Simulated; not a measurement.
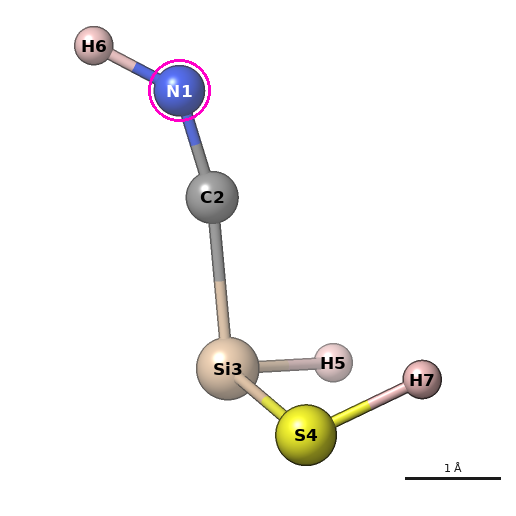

Orthographic view. Distant atoms are faded towards the background colour. The computed structure is the end point of a PBE-D4/def2-SVP optimisation. No frequency run is at hand to confirm it as a minimum.

Which atoms are bonded to the circled atom?

The circled atom is N1; it is bonded to C2, H6.

What is the shortest path along bonds from the circled atom to S4?

N1–C2–Si3–S4, 3 bonds; through space the two are 4.11 Å apart.

Which atom is farthest from the viewer?

H5, 1.6 Å behind the mean position.

The calculation behind this (7 atoms in its input) needed 17 s on 2 threads of Intel Xeon Platinum 8488C. The host was shared with other jobs. The program was a development build.
